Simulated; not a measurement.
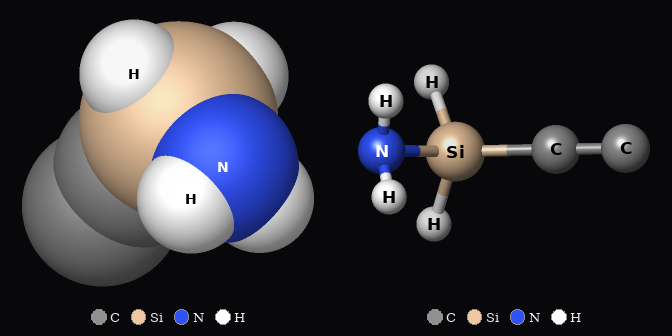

Both panels show the same species.

The species has charge −1 and is a spin singlet. The computed structure is the end point of a PBE-D4/def2-SVPD optimisation. No frequency run is at hand to confirm it as a minimum.

What is the molecular formula?

Answer. C₂H₄NSi⁻, 8 atoms: 2 carbon, 4 hydrogen, 1 nitrogen and 1 silicon.

Count the bonded pairs by element.

Answer. 2 Si–H, 2 N–H, 1 C–C, 1 C–Si, 1 N–Si. Sticks follow a distance rule.

The run behind this (8 atoms in its input) took 7.5 s on 2 threads of AMD EPYC 9B45. The host was shared with other jobs. The program was a development build.
